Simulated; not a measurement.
# Bands of F-CC-F chair monolayer along high-symmetry lines

F-CC-F chair monolayer, a = 2.598 Å in the plane. The plot shows bands calculated with the PBE functional (a plane-wave cutoff of 420 eV and 24 × 24 × 1 k-points). Zero is the top of the valence band.

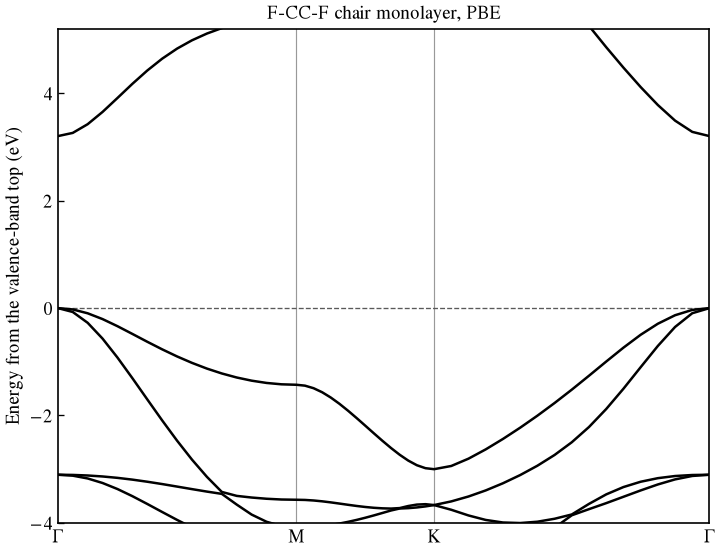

Both band edges lie at Γ on this path. The gap is 3.20 eV and direct on this path, to within 0.01 eV. Gaps from PBE tend to fall short of measured ones, often by a third or more.

```
point  highest filled (eV)  lowest empty (eV)  difference (eV)
    Γ                 0.00               3.20             3.20
    M                −1.43               5.45             6.88
    K                −3.00               8.95            11.95
```

Some of these levels lie outside the frame of the plot.

The run (SCF, bands and DOS, PBE-D3(BJ), CF, 4 atoms, k-mesh 24×24×1, cutoff 420 eV) took 19 s on 2 threads of Arm Neoverse N1, shared host.
